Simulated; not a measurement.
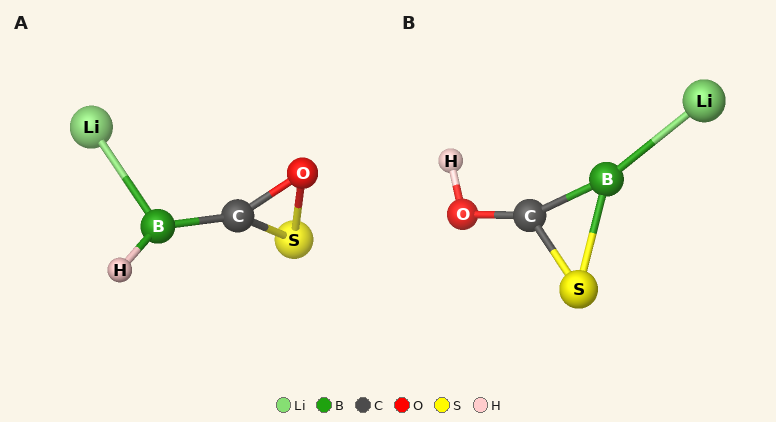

2 stationary structures of one formula. Charge +1, singlet. Geometries: PBE-D4/def2-SVP. Electronic energies: PBE-D4/def2-SVP, without zero-point energy. No frequency run is at hand to confirm each as a minimum.

Which structure is the most stable?

B is lowest (Cs); A lies 241.2 kJ/mol above it (C1).

Run times: of two timed runs behind this (inputs of 6 atoms), the shorter needed 27 s of wall time and the longer 29 s, on 2 threads of Arm Neoverse V2. The hosts were shared with other jobs. The program was a development build.
